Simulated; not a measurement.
# ZrSiRu: from a guess to a relaxed structure, part 3 of 4

Aim: relax a trial structure of ZrSiRu and see where it ends.

DFT PBE, scalar-relativistic, plane waves, PAW.

### Step 4. Spin check on a coarse mesh

File input.yaml:

```yaml
crystal:
  lattice:
    - [-1.5229330939, 1.5229330939, 5.153408608]
    - [1.5229330939, -1.5229330939, 5.153408608]
    - [1.5229330939, 1.5229330939, -5.153408608]
  atoms:
    - { symbol: Zr, position: [0.6967128202, 0.6967128202, 0.0], spin: 1.0 }
    - { symbol: Si, position: [0.0033279866, 0.0033279866, 0.0] }
    - { symbol: Ru, position: [0.3885179932, 0.3885179932, 0.0], spin: 1.0 }
basis:
  ecutwfc: 420
kpoints:
  mp_grid: { grid: [8, 8, 8] }
hamiltonian:
  xc: pbe
scf:
  occupations: { method: gaussian, width: 0.1 }
  lower_state_search: "off"
output:
  forces: true
  stress: true
  eigenvalues: true
  populations: true
magnetization:
  spin_polarized: true
```

Launch:

```sh
dft run input.yaml --threads 1 --pin off --max-ram 2560MiB --backend cpu --events-out ev --progress --plain --runs-dir out
```

The program printed (excerpt; [...] marks lines left out):

```text
[...]
SCF converged after 15 iterations
Magnetization: 0.0000 μB (16.0000 up, 16.0000 down)
Absolute magnetization: 0.0000 μB (∫|ρ↑−ρ↓|, with the PAW one-centre terms)
Spin contamination: 0.0000 ħ² per cell (⟨S²⟩ above its minimum at these occupations)
[...]
       -0.034553       0.000000      -0.000000
        0.000000      -0.034553       0.000000
       -0.000000       0.000000       0.355138
  P = ⅓ Tr σ = 0.0953 GPa (0.953 kbar)
--- Band table (eV; the first three rows and the last of 118) ---
[... band rows left out ...]
[...]
--- Löwdin populations: 3 sites ---
  site symbol       q [e]    m [muB]
     0     Zr     11.7038     0.0000
     1     Si      4.0570    -0.0000
     2     Ru     16.0383     0.0000
  spilling = 0.006281 (of n_electrons = 32.000000)
```

Run time: 28 s. Hardware: 1 thread of Intel Xeon Platinum 8259CL at 2.50GHz (Skylake/Cascade Lake), shared host; peak memory 0.47 GiB.

Site by site:

```
atom  Löwdin electrons
 Zr1             11.70
 Si2              4.06
 Ru3             16.04
```

The Löwdin counts miss 0.20 of the 32 electrons, which the atomic orbitals do not span, so they are no charges.

The same cell is solved with trial moments on Ru and Zr. The largest site moment that stays is 0.00 μB and the cell's total 0.00 μB. The workflow keeps spin only above 0.25 μB on a site, so the next run goes without spin.

### Step 5. Final relaxation

The end of the coarse run is made exact in the group found at a tolerance of 0.06 Å and reduced to its primitive cell.

File input.yaml:

```yaml
crystal:
  lattice:
    - [-1.5229330939, 1.5229330939, 5.153408608]
    - [1.5229330939, -1.5229330939, 5.153408608]
    - [1.5229330939, 1.5229330939, -5.153408608]
  atoms:
    - { symbol: Zr, position: [0.6967128202, 0.6967128202, 0.0] }
    - { symbol: Si, position: [0.0033279866, 0.0033279866, 0.0] }
    - { symbol: Ru, position: [0.3885179932, 0.3885179932, 0.0] }
basis:
  ecutwfc: 420
kpoints:
  mp_grid: { grid: [22, 22, 22] }
hamiltonian:
  xc: pbe
scf:
  occupations: { method: gaussian, width: 0.1 }
output:
  forces: true
  stress: true
  eigenvalues: true
  write_density: true
  write_potential: true
  elf: true
  volumetric_format: npy
relax:
  adjacent_minimum: "off"
  f_tol: 0.01
  max_steps: 80
  cell: { stress_tol: 0.05 }
```

Launch:

```sh
dft run input.yaml --threads 1 --pin off --max-ram 2560MiB --backend cpu --events-out ev --progress --plain --runs-dir out
```

The program printed:

```text
Warning: RAYON_NUM_THREADS=1 ignored (pool sized by the plan → 1); use --threads N
basis.fft_grid_basis auto: the FFT boxes are laid along the combinations [[1, -1, 0], [0, 1, 0], [1, 0, 1]] of the cell's own vectors, 4.308, 5.585 and 3.046 Å long. The dense box has 30×40×24 points. Along the cell's own vectors, as sized, it would have 40×40×40, 2.22 times as many. Of the 8 symmetry operations that the crystal satisfies within crystal.symmetry.tolerance (time reversal apart; of a slab, those that keep its plane) the dense box along the cell's own vectors carries 8, and the one as laid loses 7 of those. basis.fft_grid_basis: typed keeps the cell's own vectors: state it where this run's energies or levels are differenced outside the engine with another run's, or held beside a run that keeps those vectors. Those combinations have planes normal to reciprocal vector 3, as the cell's own vectors have. Each planar average written beside output.write_density, output.write_potential has a row for each plane of the box: 24. The volumetric files lie along those combinations, not along the cell's own vectors: a cube or XSF file states them, and fields.json those of NumPy files.
Engine: dft, x86_64-unknown-linux-gnu
Pseudopotentials: kind: paw
Pseudopotential: Zr, paw, valence charge 12, recommended cutoff 420 eV (normal), Zr.paw
Pseudopotential: Si, paw, valence charge 4, recommended cutoff 420 eV (normal), Si.paw
Pseudopotential: Ru, paw, valence charge 16, recommended cutoff 420 eV (normal), Ru.paw
Functional definition: PBE
  parameter kappa = 0.804
  parameter beta = 0.06672455060314922
  exchange = pbe_x(kappa = kappa, mu = beta*pi^2/3)
  correlation = pbe_c(beta = beta)
Crystal: 3 atoms, lattice volume = 47.810 Å³
Basis set: ecut = 420 eV, 933 PW (Γ), FFT grids on a1−a2, a2, a1+a3, exchange–correlation on 60×80×48 points (8 copies of the dense FFT grid, shifted against one another)
Bands: 20, of which v1, the nominal top of the filled ones, is band 16 counted from 1 (15 counted from 0)
Symmetry: 8 space group operations
Space group: I4mm (ITA 107), of the structure as read, at distance tolerance 3.6e-5 Å
k-points: 834 of 10648 (time reversal used)
Non-local potential: Zr, projectors of the file, l = 0: 3, l = 1: 2, l = 2: 2, l = 3: 2
Non-local potential: Si, projectors of the file, l = 0: 2, l = 1: 2, l = 2: 2
Non-local potential: Ru, projectors of the file, l = 0: 3, l = 1: 2, l = 2: 2, l = 3: 1
PAW form: soft (Blöchl's): semilocal exchange-correlation on the pseudo side does not see the compensation charge
PAW one-centre angular grid: Zr, 590 points (default); XC on 64 Gauss nodes
PAW one-centre angular grid: Si, 110 points (default); XC on 64 Gauss nodes
PAW one-centre angular grid: Ru, 590 points (default); XC on 64 Gauss nodes
Initial density: superposition of atomic densities (neutral atoms: chi_scale 0, normalization atom), corrected by the library's trained network
Initial wavefunctions: pseudopotential atomic-orbital guess
Functional: x = pbe(κ = 0.804, μ = 0.2195149727645171), c = pbe(β = 0.06672455060314922)
SCF iter   1: F=—  HF=-10700.215167 eV  |F-HF|=—  |Δ(HF+E_count)|=         —  Δρ=7.77e-3  dr2=1.94e-2  ethr=1.77e-3  ⟨swp⟩=5.0  Hψ=71113  notcnv=0
preconditioner: auto → Kerker (q_TF=auto, 2.552 Å⁻¹)  [metal: Δε(μ)=0.002 eV  Ē_g=5.417 eV  σ=0.100 eV  W_gap=0.01  n_scr=12 (ndim 8)  ℏωp=21.5 eV  f_vac=0.000  D(μ)=2.53/eV (n_scr^D=24)]
SCF iter   2: F=—  HF=-10700.213193 eV  |F-HF|=—  |Δ(HF+E_count)|=   1.97e-3  Δρ=3.71e-3  dr2=4.56e-3  ethr=6.06e-5  ⟨swp⟩=1.1  Hψ=23484  notcnv=0
SCF iter   3: F=—  HF=-10700.212676 eV  |F-HF|=—  |Δ(HF+E_count)|=   5.16e-4  Δρ=6.23e-4  dr2=1.46e-4  ethr=1.42e-5  ⟨swp⟩=2.2  Hψ=24110  notcnv=0
SCF iter   4: F=—  HF=-10700.212667 eV  |F-HF|=—  |Δ(HF+E_count)|=   8.99e-6  Δρ=9.89e-5  dr2=7.28e-6  ethr=4.55e-7  ⟨swp⟩=2.1  Hψ=26559  notcnv=0
SCF iter   5: F=—  HF=-10700.212668 eV  |F-HF|=—  |Δ(HF+E_count)|=   6.32e-7  Δρ=3.31e-5  dr2=7.22e-7  ethr=2.28e-8  ⟨swp⟩=2.2  Hψ=21390  notcnv=0
SCF iter   6: F=—  HF=-10700.212668 eV  |F-HF|=—  |Δ(HF+E_count)|=   1.58e-7  Δρ=1.19e-5  dr2=1.14e-7  ethr=3.13e-10  ⟨swp⟩=9.1  Hψ=114828  notcnv=0
SCF iter   7: F=-10700.212668 eV  HF=-10700.212668 eV  |F-HF|=5.75e-10  |Δ(HF+E_count)|=   1.52e-8  Δρ=2.41e-6  dr2=1.89e-9  ethr=3.13e-10  ⟨swp⟩=7.0  Hψ=93729  notcnv=0
SCF 1 converged in 7 iterations: F = -10700.212668 eV  dr2 = 1.89e-9
relax step   1: F+E_penalty+E_count = -10700.21266784 eV  Δ(F+E_penalty+E_count) = +0.000e0 eV  max|allowed force component| = 2.181e-2 eV/Å  Δτ_max = 0.0000 Å  P = +0.064 GPa  Ω = 47.810 Å³  (7 SCF iters, dr2 threshold 1.00e-7 eV, accepted)
Crystal: 3 atoms, lattice volume = 47.899 Å³
Initial density: handed on by an earlier stage of this run
Initial wavefunctions: those handed on with the density
iter 1 solved again at ethr=1.30e-6 eV; its pass at ethr=3.10e-3 eV (dr2=4.17e-4 eV) is discarded
SCF iter   1: F=—  HF=-10700.212643 eV  |F-HF|=—  |Δ(HF+E_count)|=         —  Δρ=7.12e-4  dr2=4.16e-4  ethr=1.30e-6  ⟨swp⟩=2.3  Hψ=88172  notcnv=0
preconditioner: auto → Kerker (q_TF=auto, 2.551 Å⁻¹)  [metal: Δε(μ)=0.005 eV  Ē_g=5.412 eV  σ=0.100 eV  W_gap=0.03  n_scr=12 (ndim 8)  ℏωp=21.5 eV  f_vac=0.000  D(μ)=2.52/eV (n_scr^D=24)]
SCF iter   2: F=—  HF=-10700.212596 eV  |F-HF|=—  |Δ(HF+E_count)|=   4.69e-5  Δρ=3.61e-4  dr2=1.13e-4  ethr=1.30e-6  ⟨swp⟩=1.0  Hψ=16680  notcnv=0
SCF iter   3: F=—  HF=-10700.212577 eV  |F-HF|=—  |Δ(HF+E_count)|=   1.99e-5  Δρ=7.86e-5  dr2=6.70e-6  ethr=3.53e-7  ⟨swp⟩=2.0  Hψ=21259  notcnv=0
SCF iter   4: F=—  HF=-10700.212575 eV  |F-HF|=—  |Δ(HF+E_count)|=   1.50e-6  Δρ=2.02e-5  dr2=2.36e-7  ethr=2.09e-8  ⟨swp⟩=2.1  Hψ=22009  notcnv=0
iter 5 did not close the SCF: its close was put off for the readings that it lacked (scf_convergence_deferred on its scf_iter line)
SCF iter   5: F=-10700.212575 eV  HF=-10700.212575 eV  |F-HF|=8.03e-9  |Δ(HF+E_count)|=   2.42e-8  Δρ=4.64e-6  dr2=1.39e-8  ethr=7.36e-10  ⟨swp⟩=2.1  Hψ=29312  notcnv=0
SCF iter   6: F=-10700.212575 eV  HF=-10700.212575 eV  |F-HF|=1.01e-9  |Δ(HF+E_count)|=   1.44e-9  Δρ=1.18e-6  dr2=1.37e-9  ethr=4.34e-11  ⟨swp⟩=5.1  Hψ=94120  notcnv=0
SCF 2 converged in 6 iterations: F = -10700.212575 eV  dr2 = 1.37e-9
relax step   2: F+E_penalty+E_count = -10700.21257502 eV  Δ(F+E_penalty+E_count) = +9.282e-5 eV  max|allowed force component| = 3.657e-2 eV/Å  Δτ_max = 0.0038 Å  P = -0.266 GPa  Ω = 47.899 Å³  energy of the carried Pulay correction = -2.399e-5 eV  (6 SCF iters, dr2 threshold 1.36e-7 eV, rejected (line search))
Crystal: 3 atoms, lattice volume = 47.808 Å³
iter 1 solved again at ethr=7.88e-7 eV; its pass at ethr=3.10e-3 eV (dr2=2.52e-4 eV) is discarded
SCF iter   1: F=—  HF=-10700.212773 eV  |F-HF|=—  |Δ(HF+E_count)|=         —  Δρ=4.60e-4  dr2=2.54e-4  ethr=7.88e-7  ⟨swp⟩=2.5  Hψ=87533  notcnv=0
preconditioner: auto → Kerker (q_TF=auto, 2.552 Å⁻¹)  [metal: Δε(μ)=0.002 eV  Ē_g=5.420 eV  σ=0.100 eV  W_gap=0.01  n_scr=12 (ndim 8)  ℏωp=21.5 eV  f_vac=0.000  D(μ)=2.51/eV (n_scr^D=24)]
SCF iter   2: F=—  HF=-10700.212747 eV  |F-HF|=—  |Δ(HF+E_count)|=   2.53e-5  Δρ=2.00e-4  dr2=5.71e-5  ethr=7.88e-7  ⟨swp⟩=1.0  Hψ=16680  notcnv=0
SCF iter   3: F=—  HF=-10700.212740 eV  |F-HF|=—  |Δ(HF+E_count)|=   7.53e-6  Δρ=4.54e-5  dr2=2.77e-6  ethr=1.79e-7  ⟨swp⟩=1.4  Hψ=17407  notcnv=0
SCF iter   4: F=—  HF=-10700.212739 eV  |F-HF|=—  |Δ(HF+E_count)|=   9.20e-7  Δρ=1.21e-5  dr2=1.06e-7  ethr=8.67e-9  ⟨swp⟩=1.8  Hψ=19358  notcnv=0
SCF iter   5: F=—  HF=-10700.212739 eV  |F-HF|=—  |Δ(HF+E_count)|=   1.80e-8  Δρ=2.90e-6  dr2=5.22e-9  ethr=3.32e-10  ⟨swp⟩=2.0  Hψ=30059  notcnv=0
SCF iter   6: F=—  HF=-10700.212739 eV  |F-HF|=—  |Δ(HF+E_count)|=  9.06e-10  Δρ=5.09e-7  dr2=2.20e-10  ethr=1.63e-11  ⟨swp⟩=2.0  Hψ=22741  notcnv=0
SCF iter   7: F=—  HF=-10700.212739 eV  |F-HF|=—  |Δ(HF+E_count)|=  3.64e-11  Δρ=1.93e-7  dr2=3.27e-11  ethr=1.00e-12  ⟨swp⟩=6.0  Hψ=76000  notcnv=0
SCF iter   8: F=-10700.212739 eV  HF=-10700.212739 eV  |F-HF|=3.64e-12  |Δ(HF+E_count)|=  5.46e-12  Δρ=3.04e-8  dr2=8.41e-13  ethr=1.00e-12  ⟨swp⟩=5.0  Hψ=65804  notcnv=0
SCF 3 converged in 8 iterations: F = -10700.212739 eV  dr2 = 8.41e-13
relax step   3: F+E_penalty+E_count = -10700.21273891 eV  Δ(F+E_penalty+E_count) = -7.107e-5 eV  max|allowed force component| = 7.950e-3 eV/Å  Δτ_max = 0.0025 Å  P = +0.113 GPa  Ω = 47.808 Å³  energy of the carried Pulay correction = +5.089e-7 eV  (8 SCF iters, accepted)
Crystal: 3 atoms, lattice volume = 47.843 Å³
iter 1 solved again at ethr=1.16e-7 eV; its pass at ethr=3.10e-3 eV (dr2=3.70e-5 eV) is discarded
SCF iter   1: F=—  HF=-10700.212744 eV  |F-HF|=—  |Δ(HF+E_count)|=         —  Δρ=1.82e-4  dr2=3.74e-5  ethr=1.16e-7  ⟨swp⟩=3.0  Hψ=87394  notcnv=0
preconditioner: auto → Kerker (q_TF=auto, 2.551 Å⁻¹)  [metal: Δε(μ)=0.004 eV  Ē_g=5.418 eV  σ=0.100 eV  W_gap=0.02  n_scr=12 (ndim 8)  ℏωp=21.5 eV  f_vac=0.000  D(μ)=2.52/eV (n_scr^D=24)]
SCF iter   2: F=—  HF=-10700.212743 eV  |F-HF|=—  |Δ(HF+E_count)|=   1.42e-6  Δρ=7.38e-5  dr2=7.50e-6  ethr=1.16e-7  ⟨swp⟩=1.0  Hψ=16680  notcnv=0
SCF iter   3: F=—  HF=-10700.212742 eV  |F-HF|=—  |Δ(HF+E_count)|=   9.27e-7  Δρ=1.73e-5  dr2=4.76e-7  ethr=2.34e-8  ⟨swp⟩=1.0  Hψ=16680  notcnv=0
iter 4 did not close the SCF: its close was put off for the readings that it lacked (scf_convergence_deferred on its scf_iter line)
SCF iter   4: F=-10700.212741 eV  HF=-10700.212741 eV  |F-HF|=1.23e-8  |Δ(HF+E_count)|=   8.16e-8  Δρ=4.55e-6  dr2=1.73e-8  ethr=1.49e-9  ⟨swp⟩=1.1  Hψ=16748  notcnv=0
iter 5 did not close the SCF: its close was put off for the readings that it lacked (scf_convergence_deferred on its scf_iter line)
SCF iter   5: F=-10700.212741 eV  HF=-10700.212741 eV  |F-HF|=1.60e-9  |Δ(HF+E_count)|=   6.06e-9  Δρ=1.46e-6  dr2=1.97e-9  ethr=5.40e-11  ⟨swp⟩=2.0  Hψ=29324  notcnv=0
SCF iter   6: F=-10700.212741 eV  HF=-10700.212741 eV  |F-HF|=1.09e-11  |Δ(HF+E_count)|=  3.42e-10  Δρ=2.66e-7  dr2=3.23e-11  ethr=6.16e-12  ⟨swp⟩=4.9  Hψ=84179  notcnv=0
SCF 4 converged in 6 iterations: F = -10700.212741 eV  dr2 = 3.23e-11
relax step   4: F+E_penalty+E_count = -10700.21274149 eV  Δ(F+E_penalty+E_count) = -2.578e-6 eV  max|allowed force component| = 9.600e-4 eV/Å  Δτ_max = 0.0003 Å  P = -0.029 GPa  Ω = 47.843 Å³  energy of the carried Pulay correction = -8.982e-6 eV  (6 SCF iters, dr2 threshold 3.89e-8 eV, accepted)
Initial wavefunctions: pseudopotential atomic-orbital guess (no wavefunctions were taken with the density)
iter 1 solved again at ethr=1.02e-7 eV; its pass at ethr=3.10e-3 eV (dr2=3.28e-5 eV) is discarded
SCF iter   1: F=—  HF=-10700.212747 eV  |F-HF|=—  |Δ(HF+E_count)|=         —  Δρ=2.10e-6  dr2=4.10e-10  ethr=1.02e-7  ⟨swp⟩=3.0  Hψ=117815  notcnv=0
eigensolver tolerance schedule: the retry pair's looser diagonalisation over-reported the residual by 79956.78 of it (diagonalisation noise at an unbounded share of the residual, at the tolerance the schedule requests for it); recorded, not acted on — ethr = c·dr2/N_el stays at c = 1.0e-1
SCF iter   2: F=—  HF=-10700.212749 eV  |F-HF|=—  |Δ(HF+E_count)|=   1.58e-6  Δρ=1.03e-6  dr2=8.28e-11  ethr=1.28e-12  ⟨swp⟩=3.1  Hψ=39862  notcnv=0
iter 3 did not close the SCF: its close was put off for the readings that it lacked (scf_convergence_deferred on its scf_iter line)
SCF iter   3: F=-10700.212749 eV  HF=-10700.212749 eV  |F-HF|=1.46e-11  |Δ(HF+E_count)|=  1.11e-10  Δρ=3.72e-7  dr2=1.18e-11  ethr=1.00e-12  ⟨swp⟩=1.0  Hψ=16680  notcnv=0
iter 4 did not close the SCF: its close was put off for the readings that it lacked (scf_convergence_deferred on its scf_iter line)
SCF iter   4: F=-10700.212749 eV  HF=-10700.212749 eV  |F-HF|=1.82e-12  |Δ(HF+E_count)|=  2.00e-11  Δρ=3.63e-8  dr2=5.78e-13  ethr=1.00e-12  ⟨swp⟩=1.0  Hψ=16680  notcnv=0
iter 5 did not close the SCF: its close was put off for the readings that it lacked (scf_convergence_deferred on its scf_iter line)
SCF iter   5: F=-10700.212749 eV  HF=-10700.212749 eV  |F-HF|=1.82e-12  |Δ(HF+E_count)|=    0.00e0  Δρ=9.42e-9  dr2=3.74e-14  ethr=1.00e-12  ⟨swp⟩=1.0  Hψ=16680  notcnv=0
iter 6 did not close the SCF: its close was put off for the readings that it lacked (scf_convergence_deferred on its scf_iter line)
SCF iter   6: F=-10700.212749 eV  HF=-10700.212749 eV  |F-HF|=0.00e0  |Δ(HF+E_count)|=    0.00e0  Δρ=3.55e-9  dr2=5.37e-15  ethr=1.00e-12  ⟨swp⟩=1.0  Hψ=16680  notcnv=0
SCF iter   7: F=-10700.212749 eV  HF=-10700.212749 eV  |F-HF|=3.64e-12  |Δ(HF+E_count)|=  1.82e-12  Δρ=8.14e-10  dr2=5.27e-16  ethr=1.00e-12  ⟨swp⟩=2.0  Hψ=50039  notcnv=0
SCF 5 converged in 7 iterations: F = -10700.212749 eV  dr2 = 5.27e-16
relax step   5: F+E_penalty+E_count = -10700.21274855 eV  Δ(F+E_penalty+E_count) = -7.062e-6 eV  max|allowed force component| = 9.607e-4 eV/Å  Δτ_max = 0.0000 Å  P = -0.029 GPa  Ω = 47.843 Å³  stress off target by 3.07e-2 GPa  SCF on the basis re-selected at this cell (its energy is not comparable with the rows above)  (7 SCF iters)
basis re-selected at this cell: Δ(F+E_penalty+E_count) = -7.062e-6 eV, ΔP = +0.000 GPa vs the last step (what re-selecting the basis moved, of the pressure what is left beyond the Pulay correction that the steps carried, after the strain that the cell walked since its last selection, with what the two solves' SCF thresholds leave and, on support functions, any second-order correction that the steps lacked; it is no measure of the basis error at this ecutwfc). This SCF's stress stands 3.07e-2 GPa from its target on what of the cell is left free (relax.cell.stress_tol is 5.00e-2 GPa) and its largest allowed force component is 9.61e-4 eV/Å (relax.f_tol is 1.00e-2 eV/Å): within both
SCF converged after 7 iterations
Free energy (F): -10700.212749 eV
Harris-Foulkes:  -10700.212749 eV  (|F-HF|=3.64e-12)
Internal energy: -10700.200167 eV  (E = F + TS)
E sigma→0 (E₀):  -10700.206458 eV
Entropy (-TS):   -0.012582 eV (-4.194 meV/atom)
Fermi energy:    16.674405 eV
--- Per-component energies (eV) ---
  E_band       = -178.839439
  E_kinetic    = 894.244428
  E_local      = -2461.964154  (includes V_loc(G=0)·N_el)
  E_nonlocal   = 448.628188
  E_hartree    = 863.166148
  E_xc         = -410.189515
  E_vxc        = -480.702115  (∫ρ·V_xc dr)
  E_paw        = -6928.042370  (= ΣΔE_a)
  E_vpaw       = -305.377939  (= ΣTr[D̂ρ^β])
  E_aug_tail   = -0.000143  (compensation charges beyond the density's cutoff)
  E_ewald      = -3106.042750
  E_smearing   = -0.012582  (= −TS)
  E_closure    = 0.000000  (closes the sum)
  Σ components = -10700.212749   (vs F -10700.212749, Δ=0.00e0)
--- Forces (eV/Å), atoms counted from 1 ---
  atom   1  Zr    -0.00000000     0.00000000     0.00044449
  atom   2  Si    -0.00000000     0.00000000     0.00051624
  atom   3  Ru     0.00000000     0.00000000    -0.00096074
  max |Σ_I F_I| component: 8.06e-9 eV/Å
--- Stress (GPa, compression-positive) ---
       -0.030662       0.000000      -0.000000
        0.000000      -0.030662      -0.000000
       -0.000000       0.000000      -0.025452
  P = ⅓ Tr σ = -0.0289 GPa (-0.289 kbar)
--- Band table (eV; the first three rows and the last of 834) ---
  k-point 0: bands = ["-55.7627", "-32.0087", "-25.7987", "-25.7987", "-25.6622", "-10.1443", "-9.6471", "-9.6471", "5.8357", "11.2923", "12.6697", "14.0564", "15.0221", "15.0221", "15.4101", "15.9345", "16.5711", "18.3182", "18.3182", "19.5385"]
  k-point 1: bands = ["-55.7622", "-32.0052", "-25.8020", "-25.8018", "-25.6615", "-10.1401", "-9.6646", "-9.6624", "5.9048", "11.3616", "12.6933", "14.0206", "14.8244", "15.0553", "15.6266", "15.8246", "16.4600", "18.2523", "18.5337", "19.6242"]
  k-point 2: bands = ["-55.7607", "-31.9950", "-25.8116", "-25.8109", "-25.6595", "-10.1278", "-9.7146", "-9.7066", "6.1072", "11.5622", "12.7546", "13.9112", "14.5326", "15.1152", "15.5813", "15.9801", "16.2527", "18.0809", "19.0048", "19.8417"]
  k-point 833: bands = ["-55.7627", "-32.0097", "-25.7987", "-25.7987", "-25.6589", "-10.1615", "-9.6464", "-9.6464", "6.3745", "10.3717", "12.5097", "12.9218", "14.7353", "14.7353", "15.8317", "15.9491", "18.3561", "19.9941", "19.9941", "20.4551"]
--- Relaxed structure (4 steps of the walk, 3 accepted, 1 SCFs on fresh bases) ---
  F+E_penalty+E_count = -10700.21274855 eV   max|allowed force component| = 9.607e-4 eV/Å   (the final SCF, on the basis selected at the relaxed cell)
  cell:  # Å, volume = 47.8432 Å³
    - [-1.5225059291758585, 1.5225059291758585, 5.159912833913155]
    - [1.5225059291758585, -1.5225059291758585, 5.159912833913155]
    - [1.5225059291758585, 1.5225059291758585, -5.159912833913155]
  atoms:
    - { symbol: Zr, position: [0.6965679396870151, 0.6965679396870151, -2.41253306790791e-34] }
    - { symbol: Si, position: [0.0032531650521304273, 0.0032531650521304273, -1.371358541534368e-34] }
    - { symbol: Ru, position: [0.3887376952608545, 0.3887376952608545, -1.0773551638040596e-34] }
```

It took 10 min on 1 thread of Intel Xeon Platinum 8259CL at 2.50GHz (Skylake/Cascade Lake), shared host; peak memory 1.1 GiB.

Relaxation path:

```
step  E - E(step 1) (eV/cell)  largest force component (eV/Å)  pressure (GPa)  volume (Å³)
   1                   0.0000                          0.0218            0.06        47.81
   2                   0.0001                          0.0366           -0.27        47.90
   3                  -0.0001                          0.0080            0.11        47.81
   4                  -0.0001                          0.0010           -0.03        47.84
   5                  -0.0001                          0.0010           -0.03        47.84
```

Step 1 is the start. Step 5 repeats the geometry before it on a plane-wave basis chosen anew for that cell, so its energy need not be comparable with the rows above. Step 2 was tried and not accepted.

Lengths and angles in the start's conventional setting:

|  | before | after | change |
| --- | --- | --- | --- |
| a (Å) | 3.046 | 3.045 | 0.0 % |
| b (Å) | 3.046 | 3.045 | 0.0 % |
| c (Å) | 10.307 | 10.320 | +0.1 % |
| volume (Å³/atom) | 15.94 | 15.95 | +0.1 % |
| shortest distance (Å) | 2.457 | 2.456 | -0.1 % |
| space group (0.01 Å) | I4mm | I4mm | same |

The run keeps the 8 symmetry operations of the start, so it could not have lowered the symmetry.

The maps below are laid out on this run's own conventional cell (a, b, c = 3.045, 3.045, 10.320 Å).

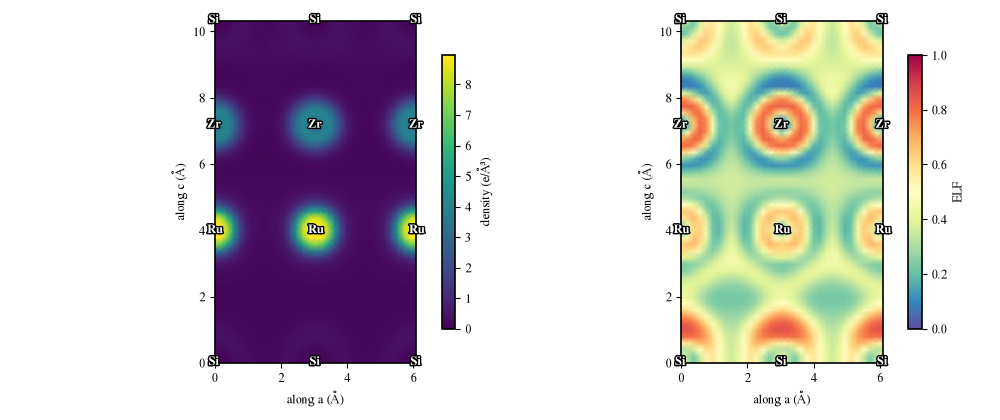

Density (left) and ELF (right) in a lattice plane of the grid's cell (edges 3.05 and 10.32 Å, at 0.000 of the third edge), which holds Zr and Si and Ru. Only atoms in the plane are labelled; the density scale stops at 8.96 e/Å³. Both are smooth fields of the valence electrons: close to the nuclei they are not physical.

The highest ELF values outside the cores: 0.85 beside Si, off the lines to its neighbours, 1.0 Å from Si; 0.67 on the Si–Ru line, 0.9 Å from Si; 0.45 between the atoms, 1.7 Å from Ru.

(Part 3 of 4 ends here.)
